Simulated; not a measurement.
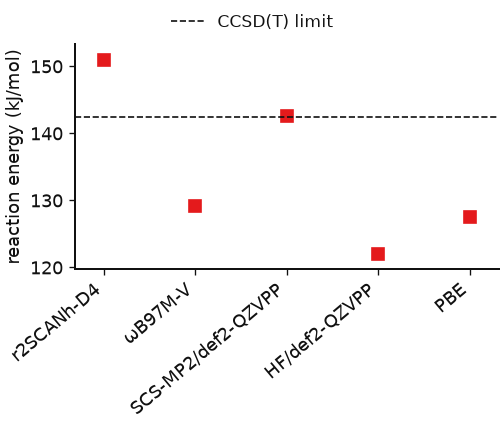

Electronic reaction energy of SnGeH₆O ([OH][GeH2][SnH3]) → GeH₂O ([OH][GeH]) [singlet] + SnH₄ ([SnH4]) (SMILES in brackets) at several levels (functionals in def2-TZVPP unless a basis is named), isolated molecules at PBE0-D4 triple-zeta geometries, minima by their frequencies, no zero-point or thermal terms. The line is frozen-core CCSD(T) at the basis limit (MP2 extrapolated from triple and quadruple zeta, plus CCSD(T) less MP2 in a smaller set). No dispersion term is added to PBE. The distance of SCS-MP2/def2-QZVPP to the limit includes basis error. Core potentials past Kr.

What range do the values span, the line included?

From 122.0 kJ/mol (HF/def2-QZVPP) to 150.9 kJ/mol (r2SCANh-D4).

What do zero-point energy and temperature add?

Zero-point change −9.3 kJ/mol; at 298.15 K and 1 bar the CCSD(T) limit plus thermal terms gives an enthalpy of reaction of 133.9 and a free energy of 97.9 kJ/mol (harmonic PBE0-D4 modes, ideal gas).

Note: no scalar relativity up to krypton; outer-core shells are correlated without core-valence functions, which makes the correlated values less sure; spin-orbit coupling is left out, and with Sn it can shift these values.
